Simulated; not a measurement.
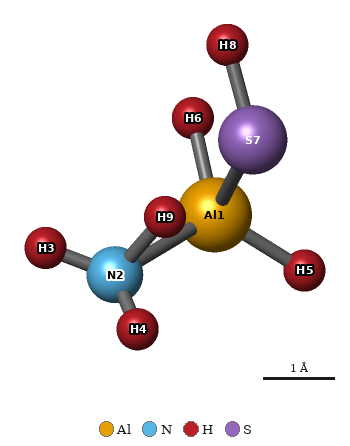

The starting structure (ball-and-stick view, seen at a tilt; atoms are numbered from 1 in the order of the input). Sticks mark near contacts.

**AlNH6S: geometry relaxation**

The run: geometry relaxation of AlNH6S. Method and program: RKS PBE0-D4/cc-pVDZ.

The input holds or restrains some coordinates. It belongs to a series of runs on one base structure; here: pulled along the bonds that form and break, towards end B. Figures and captions count atoms from 1; the log counts them from 0 in places.

## What the program printed
```
The last accepted step is kept in [file] (removed where the run ends without a failure and the disk answers)
Engine: dft, aarch64-unknown-linux-gnu
Functional definition: PBE0
  parameter a = 0.25
  parameter kappa = 0.804
  parameter beta = 0.06672455060314922
  exchange = (1 - a)*pbe_x(kappa = kappa, mu = beta*pi^2/3) + a*exact_x
  correlation = pbe_c(beta = beta)
892 factors; integrals over basis functions are off by at most 3.0e-4 eV
mean field evaluation 1: about -19006.6708 eV, gradient 4.5e1 eV
mean field evaluation 2: about -19000.1844 eV, gradient 6.7e1 eV
mean field evaluation 4: about -19010.9093 eV, gradient 2.3e0 eV
mean field evaluation 8: about -19010.9406 eV, gradient 8.0e-2 eV
mean field evaluation 16: about -19010.9406 eV, gradient 6.2e-5 eV
mean field -19010.94061902 eV, -698.6391816706 hartree, gradient 6.2e-5 eV, S^2 0.000000; 0 other end points of the search recorded, 0 dependent functions left out
the calculation of the forces begins
reference -19010.94065068 eV, -698.6391828343 hartree; 21, 21 occupied and 59, 59 virtual orbitals, 892 factors
relax step   1: F+E_penalty+E_count = -19011.07740948 eV  Δ(F+E_penalty+E_count) = +0.000e0 eV  max|allowed force component| = 2.188e0 eV/Å  E_restraint = 26.28859866 eV  max|allowed force component, restraints' pulls added| = 2.861e1 eV/Å  Δτ_max = 0.0000 Å  (25 SCF iters, accepted)
  distance Al 0 - S 6 = 2.5600 Å
  distance H 8 - N 1 = 1.3132 Å
  distance Al 0 - N 1 = 2.2700 Å
  distance H 8 - S 6 = 1.6641 Å
these checks for a lower state are left out or cut short: starts, cluster_reference, orbital_swaps, neighbouring_geometries, increment
892 factors; integrals over basis functions are off by at most 3.2e-4 eV
mean field -19011.23351147 eV, -698.6499452696 hartree, gradient 8.6e-6 eV, S^2 0.000000; 0 other end points of the search recorded, 0 dependent functions left out
the calculation of the forces begins
reference -19011.23354285 eV, -698.6499464228 hartree; 21, 21 occupied and 59, 59 virtual orbitals, 892 factors
relax step   2: F+E_penalty+E_count = -19011.36676962 eV  Δ(F+E_penalty+E_count) = -2.894e-1 eV  max|allowed force component| = 3.786e0 eV/Å  E_restraint = 11.15418253 eV  max|allowed force component, restraints' pulls added| = 1.674e1 eV/Å  Δτ_max = 0.1950 Å  (31 SCF iters, accepted)
  distance Al 0 - S 6 = 2.4946 Å
  distance H 8 - N 1 = 1.1550 Å
  distance Al 0 - N 1 = 2.5417 Å
  distance H 8 - S 6 = 2.0126 Å
these checks for a lower state are left out or cut short: starts, cluster_reference, orbital_swaps, neighbouring_geometries, increment
892 factors; integrals over basis functions are off by at most 3.5e-4 eV
mean field -19011.39934016 eV, -698.6560393616 hartree, gradient 1.7e-5 eV, S^2 0.000000; 0 other end points of the search recorded, 0 dependent functions left out
the calculation of the forces begins
reference -19011.39937171 eV, -698.6560405210 hartree; 21, 21 occupied and 59, 59 virtual orbitals, 892 factors
relax step   3: F+E_penalty+E_count = -19011.52945315 eV  Δ(F+E_penalty+E_count) = -1.627e-1 eV  max|allowed force component| = 3.563e0 eV/Å  E_restraint = 2.90303395 eV  max|allowed force component, restraints' pulls added| = 7.529e0 eV/Å  Δτ_max = 0.1949 Å  (28 SCF iters, accepted)
  distance Al 0 - S 6 = 2.3852 Å
  distance H 8 - N 1 = 1.0104 Å
  distance Al 0 - N 1 = 2.7935 Å
  distance H 8 - S 6 = 2.3377 Å
these checks for a lower state are left out or cut short: starts, cluster_reference, orbital_swaps, neighbouring_geometries, increment
892 factors; integrals over basis functions are off by at most 3.7e-4 eV
mean field evaluation 32: about -19011.5659 eV, gradient 5.2e0 eV
mean field -19011.72749249 eV, -698.6680987374 hartree, gradient 1.6e-5 eV, S^2 0.000000; 0 other end points of the search recorded, 0 dependent functions left out
the calculation of the forces begins
reference -19011.72752452 eV, -698.6680999143 hartree; 21, 21 occupied and 59, 59 virtual orbitals, 892 factors
relax step   4: F+E_penalty+E_count = -19011.85313083 eV  Δ(F+E_penalty+E_count) = -3.237e-1 eV  max|allowed force component| = 2.961e0 eV/Å  E_restraint = 0.28299212 eV  max|allowed force component, restraints' pulls added| = 2.256e0 eV/Å  Δτ_max = 0.1947 Å  (27 SCF iters, accepted)
  distance Al 0 - S 6 = 2.2847 Å
  distance H 8 - N 1 = 1.0292 Å
  distance Al 0 - N 1 = 3.0065 Å
  distance H 8 - S 6 = 2.5334 Å
these checks for a lower state are left out or cut short: starts, cluster_reference, orbital_swaps, neighbouring_geometries, increment
892 factors; integrals over basis functions are off by at most 3.6e-4 eV
mean field -19012.05623442 eV, -698.6801797804 hartree, gradient 2.5e-5 eV, S^2 0.000000; 0 other end points of the search recorded, 0 dependent functions left out
the calculation of the forces begins
reference -19012.05626600 eV, -698.6801809409 hartree; 21, 21 occupied and 59, 59 virtual orbitals, 892 factors
relax step   5: F+E_penalty+E_count = -19012.17995908 eV  Δ(F+E_penalty+E_count) = -3.268e-1 eV  max|allowed force component| = 3.830e0 eV/Å  E_restraint = 0.01493323 eV  max|allowed force component, restraints' pulls added| = 3.688e0 eV/Å  Δτ_max = 0.1924 Å  (26 SCF iters, accepted)
  distance Al 0 - S 6 = 2.2578 Å
  distance H 8 - N 1 = 1.0422 Å
  distance Al 0 - N 1 = 3.1061 Å
  distance H 8 - S 6 = 2.6219 Å
these checks for a lower state are left out or cut short: starts, cluster_reference, orbital_swaps, neighbouring_geometries, increment
892 factors; integrals over basis functions are off by at most 3.6e-4 eV
mean field -19012.27068359 eV, -698.6880606421 hartree, gradient 1.0e-5 eV, S^2 0.000000; 0 other end points of the search recorded, 0 dependent functions left out
the calculation of the forces begins
reference -19012.27071571 eV, -698.6880618224 hartree; 21, 21 occupied and 59, 59 virtual orbitals, 892 factors
relax step   6: F+E_penalty+E_count = -19012.39416565 eV  Δ(F+E_penalty+E_count) = -2.142e-1 eV  max|allowed force component| = 1.802e0 eV/Å  E_restraint = 0.01323616 eV  max|allowed force component, restraints' pulls added| = 1.246e0 eV/Å  Δτ_max = 0.2000 Å  (26 SCF iters, accepted)
  distance Al 0 - S 6 = 2.2544 Å
  distance H 8 - N 1 = 1.0410 Å
  distance Al 0 - N 1 = 3.1035 Å
  distance H 8 - S 6 = 2.6147 Å
these checks for a lower state are left out or cut short: starts, cluster_reference, orbital_swaps, neighbouring_geometries, increment
892 factors; integrals over basis functions are off by at most 3.6e-4 eV
mean field -19012.34102795 eV, -698.6906457495 hartree, gradient 1.9e-5 eV, S^2 0.000000; 0 other end points of the search recorded, 0 dependent functions left out
the calculation of the forces begins
reference -19012.34106043 eV, -698.6906469432 hartree; 21, 21 occupied and 59, 59 virtual orbitals, 892 factors
relax step   7: F+E_penalty+E_count = -19012.46388630 eV  Δ(F+E_penalty+E_count) = -6.972e-2 eV  max|allowed force component| = 1.068e0 eV/Å  E_restraint = 0.01309195 eV  max|allowed force component, restraints' pulls added| = 8.897e-1 eV/Å  Δτ_max = 0.1947 Å  (26 SCF iters, accepted)
  distance Al 0 - S 6 = 2.2556 Å
  distance H 8 - N 1 = 1.0478 Å
  distance Al 0 - N 1 = 3.0946 Å
  distance H 8 - S 6 = 2.6075 Å
these checks for a lower state are left out or cut short: starts, cluster_reference, orbital_swaps, neighbouring_geometries, increment
892 factors; integrals over basis functions are off by at most 3.6e-4 eV
mean field evaluation 64: about -19012.3885 eV, gradient 1.2e-4 eV
mean field -19012.38854466 eV, -698.6923919563 hartree, gradient 9.7e-6 eV, S^2 0.000000; 0 other end points of the search recorded, 0 dependent functions left out
the calculation of the forces begins
reference -19012.38857727 eV, -698.6923931548 hartree; 21, 21 occupied and 59, 59 virtual orbitals, 892 factors
relax step   8: F+E_penalty+E_count = -19012.51113982 eV  Δ(F+E_penalty+E_count) = -4.725e-2 eV  max|allowed force component| = 8.360e-1 eV/Å  E_restraint = 0.01599481 eV  max|allowed force component, restraints' pulls added| = 6.489e-2 eV/Å  Δτ_max = 0.0558 Å  (27 SCF iters, accepted)
```

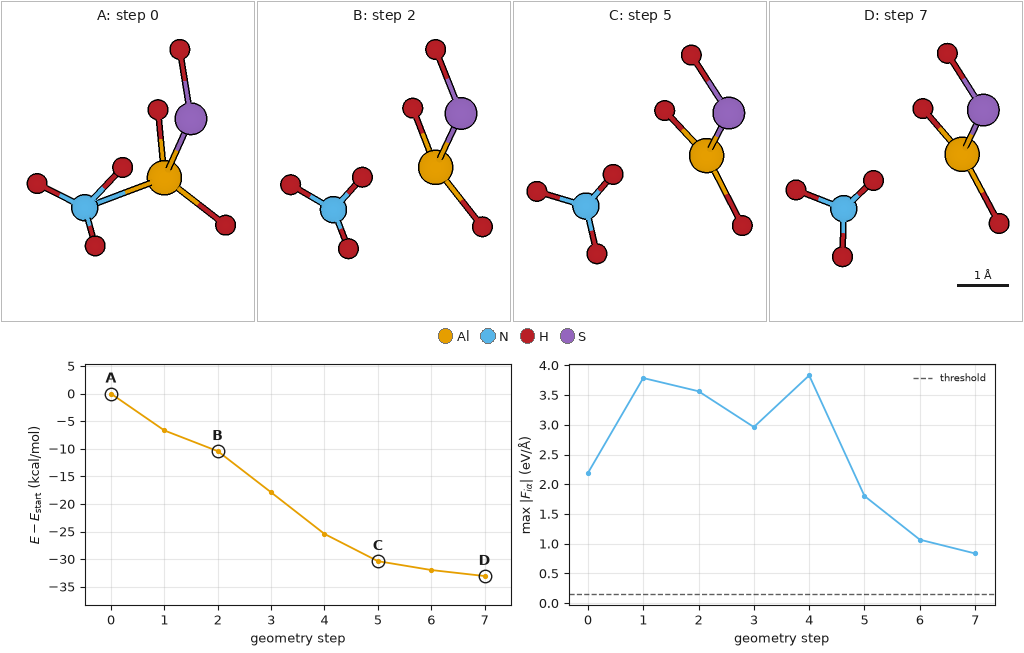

Frames of the restrained relaxation (ball-and-stick view, seen at a tilt) above the curves, on which the letters mark them (the first geometry is step 0 here and step 1 in the log).

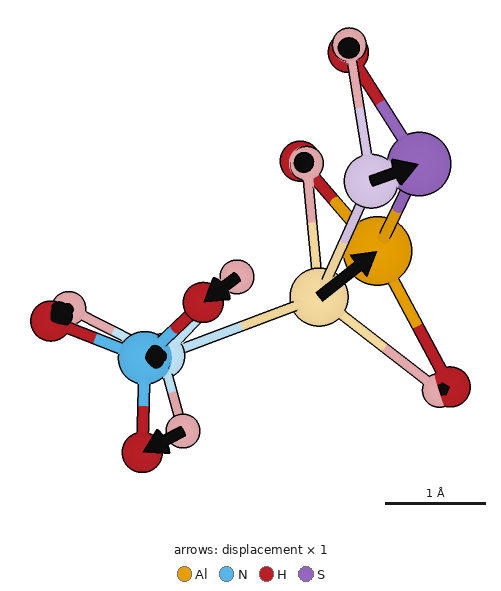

Start (faint) and end (solid) with the displacements as black arrows, at true length (ball-and-stick view, seen at a tilt). The two geometries are laid on each other by the best rigid fit. The energy falls by 33.1 kcal/mol in 7 geometry steps. Largest force component: 2.2 eV/Å at the start, 0.84 eV/Å at the end. Al1 moves most after the best rigid fit: 0.75 Å. By element the largest moves are Al 0.75 Å, S 0.53 Å, H 0.48 Å, N 0.30 Å. Among the contacts that change: Al1–N2 2.270 → 3.096 Å, Al1–S7 2.560 → 2.254 Å, N2–H9 1.313 → 1.040 Å, S7–H8 1.400 → 1.357 Å. Among the angles that change: H6–Al1–S7 92.8° → 117.5°, H4–N2–H9 87.3° → 107.4°, Al1–S7–H8 109.5° → 93.4°. (Atoms are counted from 1 in the order of the input.)

```
  distance Al 0 - S 6 = 2.2537 Å
  distance H 8 - N 1 = 1.0401 Å
  distance Al 0 - N 1 = 3.0960 Å
  distance H 8 - S 6 = 2.6074 Å
892 factors; integrals over basis functions are off by at most 3.6e-4 eV
mean field -19012.38854466 eV, -698.6923919563 hartree, gradient 9.7e-6 eV, S^2 0.000000; 1 other end points of the search recorded, 0 dependent functions left out
the calculation of the forces begins
reference -19012.38857727 eV, -698.6923931548 hartree; 21, 21 occupied and 59, 59 virtual orbitals, 892 factors
Total energy: -19012.51117243 eV, -698.6968984439 hartree
Atom 0 at    -0.092508     0.556262    -0.500983 Å, force     0.026367     0.104374     0.724491 eV/Å
Atom 1 at    -0.030678     0.065521     2.555292 Å, force    -0.025128     0.664351    -0.836033 eV/Å
Atom 2 at    -0.810351    -0.225233     3.143534 Å, force     0.028895     0.030234     0.018669 eV/Å
Atom 3 at     0.831715    -0.130443     3.062066 Å, force    -0.036777     0.013181     0.029560 eV/Å
Atom 4 at     1.377648     0.077693    -0.860445 Å, force    -0.002328    -0.002133     0.006845 eV/Å
Atom 5 at    -1.442169    -0.179435    -0.894047 Å, force    -0.022288    -0.014478    -0.002774 eV/Å
Atom 6 at    -0.249293     2.642327     0.337418 Å, force    -0.028903    -0.108346    -0.226696 eV/Å
Atom 7 at    -1.605434     2.614207     0.372904 Å, force     0.020614     0.018114    -0.003042 eV/Å
Atom 8 at    -0.090331     1.096402     2.431060 Å, force     0.039547    -0.705299     0.288979 eV/Å
Dipole moment:    -0.147396    -0.177634     0.461090 e Å
```

## Trajectory as extended XYZ (Å, eV, eV/Å), 8 frames, from step=1 to step=8
```
9
Properties=species:S:1:pos:R:3:forces:R:3 step=1 energy=-19011.07741
Al    0.0000    0.0000    0.0000   -0.3985   1.9822   1.7274
N     0.0000    0.0000    2.2700    0.0627   2.1877  -1.0968
H    -0.8770   -0.2713    2.8000    1.8481   0.2711  -0.2366
H     0.8770    0.2713    2.8000   -1.3613  -1.5216  -0.0885
H     1.3510    0.0000   -0.7800    0.5352  -0.3953   0.2052
H    -1.3510    0.0000   -0.7800   -0.5315  -0.7794   0.0619
S    -0.3202    2.4082    0.8072   -0.2168   1.0948  -1.1135
H    -1.6213    2.8314    0.5106    0.8983  -0.6913   0.3379
H    -0.1699    1.2777    2.0190   -0.8363  -2.1482   0.2030
9
Properties=species:S:1:pos:R:3:forces:R:3 step=2 energy=-19011.36677
Al   -0.0126    0.1048   -0.1372   -0.3544   2.3823   1.9907
N    -0.0007    0.0195    2.4030   -0.3176   3.4902  -3.7858
H    -0.8748   -0.2740    2.8249    0.6360  -0.2619   1.1025
H     0.8832    0.2598    2.8280    0.1796  -1.3721   1.4243
H     1.3651   -0.0037   -0.7847    0.9003  -0.4314  -0.0211
H    -1.3687   -0.0087   -0.7883   -1.1361  -0.9263  -0.3429
S    -0.3136    2.4558    0.6406    0.3356   0.0906  -0.4461
H    -1.6256    2.8287    0.5089    0.3191  -0.5484  -0.0738
H    -0.1638    1.1350    2.1517   -0.5624  -2.4228   0.1522
9
Properties=species:S:1:pos:R:3:forces:R:3 step=3 energy=-19011.52945
Al   -0.0283    0.2396   -0.2771   -0.1927   2.2531   1.7432
N    -0.0040    0.0456    2.5096    0.0146   1.2011  -3.5634
H    -0.8754   -0.2859    2.8599    0.1113  -0.8155   1.5776
H     0.9022    0.2354    2.8697    0.8249  -1.5028   1.8535
H     1.3847   -0.0118   -0.7875    0.8587  -0.3954  -0.0732
H    -1.3977   -0.0286   -0.7999   -1.3428  -1.0245  -0.4737
S    -0.3013    2.4859    0.4772    0.5144   0.0155  -0.2307
H    -1.6247    2.8181    0.5029    0.1773  -0.5596  -0.1847
H    -0.1670    1.0188    2.2922   -0.9658   0.8282  -0.6487
9
Properties=species:S:1:pos:R:3:forces:R:3 step=4 energy=-19011.85313
Al   -0.0466    0.3880   -0.4018   -0.1731   1.1633   1.1344
N    -0.0031    0.0379    2.5839    0.1149   2.2029  -2.9614
H    -0.8730   -0.3353    2.9235    0.5806  -0.6959   1.3132
H     0.9370    0.1727    2.9379   -0.2969  -1.4076   1.2581
H     1.4083   -0.0237   -0.7879    0.2792  -0.1563  -0.0106
H    -1.4439   -0.0737   -0.8175   -0.6642  -0.7418  -0.2518
S    -0.2749    2.5362    0.3419    0.1995   0.3458  -0.0027
H    -1.6153    2.7887    0.4920    0.3770  -0.5211  -0.2429
H    -0.1999    1.0263    2.3749   -0.4170  -0.1894  -0.2363
9
Properties=species:S:1:pos:R:3:forces:R:3 step=5 energy=-19012.17996
Al   -0.1116    0.5543   -0.4737    0.2502  -0.0330   0.8155
N     0.0036    0.0744    2.5930   -3.8302   1.8931  -3.5709
H    -0.7967   -0.3832    3.0023    0.4807  -0.3269   0.7116
H     0.8765    0.0760    2.9611    3.1510  -0.6956   2.1310
H     1.3620    0.0115   -0.7719   -0.1533   0.0342  -0.0716
H    -1.4871   -0.1852   -0.8297    0.1213   0.1263   0.0324
S    -0.1570    2.6604    0.3388   -1.2330  -0.2389  -0.2304
H    -1.5585    2.6364    0.4032    1.0677   0.1263  -0.0484
H    -0.2426    1.0728    2.4237    0.1456  -0.8855   0.2307
9
Properties=species:S:1:pos:R:3:forces:R:3 step=6 energy=-19012.39417
Al   -0.0693    0.5595   -0.4872   -0.1051  -0.0533   0.7869
N    -0.0825    0.0870    2.5801   -0.9482   1.3477  -1.8022
H    -0.8122   -0.2888    3.1779    0.5027  -0.1721   0.2862
H     0.8750   -0.0616    2.8345    0.3459  -0.3378   0.7449
H     1.3989    0.0493   -0.8404   -0.0657   0.0321   0.0107
H    -1.4328   -0.2068   -0.8285    0.1293   0.1218  -0.0198
S    -0.1830    2.6506    0.3475   -0.9165  -0.1310  -0.2440
H    -1.5751    2.6177    0.4031    0.8844   0.0569  -0.0358
H    -0.2303    1.1103    2.4598    0.1732  -0.8643   0.2731
9
Properties=species:S:1:pos:R:3:forces:R:3 step=7 energy=-19012.46389
Al   -0.0956    0.5637   -0.4938    0.0479  -0.0140   0.7753
N    -0.0374    0.0850    2.5630    0.1804   0.8719  -0.9395
H    -0.8380   -0.2531    3.1042    0.4420   0.1202   0.0554
H     0.8617   -0.1332    3.0150   -0.6608   0.0604   0.0029
H     1.3777    0.0722   -0.8430   -0.0543   0.0137  -0.0098
H    -1.4465   -0.2046   -0.8665    0.0836   0.1040   0.0178
S    -0.2200    2.6550    0.3422   -0.8925  -0.1817  -0.2587
H    -1.6092    2.6078    0.3756    0.8095   0.0937  -0.0011
H    -0.1039    1.1245    2.4501    0.0442  -1.0681   0.3576
9
Properties=species:S:1:pos:R:3:forces:R:3 step=8 energy=-19012.51114
Al   -0.0925    0.5563   -0.5010    0.0264   0.1044   0.7245
N    -0.0307    0.0655    2.5553   -0.0251   0.6644  -0.8360
H    -0.8104   -0.2252    3.1435    0.0289   0.0302   0.0187
H     0.8317   -0.1304    3.0621   -0.0368   0.0132   0.0296
H     1.3776    0.0777   -0.8604   -0.0023  -0.0021   0.0068
H    -1.4422   -0.1794   -0.8940   -0.0223  -0.0145  -0.0028
S    -0.2493    2.6423    0.3374   -0.0289  -0.1083  -0.2267
H    -1.6054    2.6142    0.3729    0.0206   0.0181  -0.0030
H    -0.0903    1.0964    2.4311    0.0395  -0.7053   0.2890
```

This output came from the following input.

## The input
```yaml
crystal:
  periodic: [false, false, false]
  atoms:
    - { symbol: Al, position_ang: [0.0, 0.0, 0.0] }
    - { symbol: "N", position_ang: [0.0, 0.0, 2.27] }
    - { symbol: H, position_ang: [-0.877, -0.2713, 2.8] }
    - { symbol: H, position_ang: [0.877, 0.2713, 2.8] }
    - { symbol: H, position_ang: [1.351, 0.0, -0.78] }
    - { symbol: H, position_ang: [-1.351, 0.0, -0.78] }
    - { symbol: S, position_ang: [-0.3202, 2.4082, 0.8072] }
    - { symbol: H, position_ang: [-1.6213, 2.8314, 0.5106] }
    - { symbol: H, position_ang: [-0.1699, 1.2777, 2.019] }
basis:
  gaussian: { orbitals: cc-pVDZ }
hamiltonian:
  xc: pbe0
  dispersion: d4
relax:
  f_tol: 0.15
  max_steps: 25
  restrain:
    - { distance: [0, 6], at: 2.26, k: 30.0 }
    - { distance: [8, 1], at: 1.06, k: 30.0 }
    - { distance: [0, 1], at: 3.12, k: 30.0 }
    - { distance: [8, 6], at: 2.6, k: 30.0 }
```

Launched with:
```bash
dft run input.yaml --threads 1 --pin off --max-ram 2048MiB --backend cpu --events-out ev --progress --plain --runs-dir out
```

## Results in brief

```json
{"quantity": "outcome", "value": "converged under the restraints of the input"}
{"quantity": "total energy", "value": "−19012.5112 eV"}
{"quantity": "mean-field energy", "value": "−19012.3886 eV"}
{"quantity": "largest force (length of the vector) at the end, held atoms and coordinates included", "value": "1.068 eV/Å"}
{"quantity": "hardware", "value": "1 thread of Arm Neoverse V2, 24 GiB of memory available, shared host"}
{"quantity": "wall time", "value": "27 s"}
{"quantity": "peak memory", "value": "0.16 GiB"}
```
